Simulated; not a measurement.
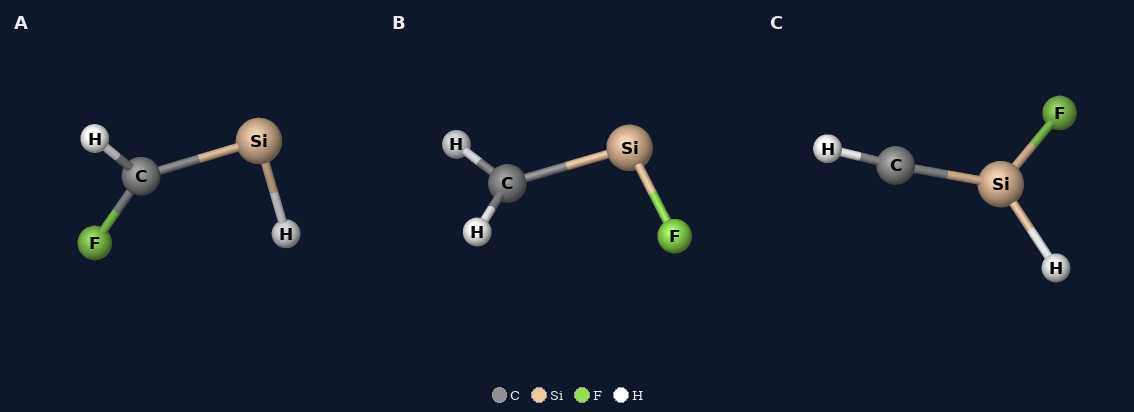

3 stationary structures of one formula. State: neutral, doublet. Geometries: PBE0-D4/def2-TZVP. Electronic energies: UHF-CCSD(T) (frozen core)/def2-TZVPP, without zero-point energy. No frequency run is at hand to confirm each as a minimum.

Question: Rank them by energy, lowest first.

Answer: B is lowest (C1); C lies 1.001 eV above it (Cs), A lies 2.379 eV above it (C1).

The determinant isn't a pure spin state (⟨S²⟩ up to 1.05).

Time and hardware: 3 timed runs behind this (CCSD(T)/def2-TZVPP; inputs of 5 atoms) took 27 to 30 s of wall time each, on 2 threads of Arm Neoverse V2. The hosts were shared, and the program was a development build.
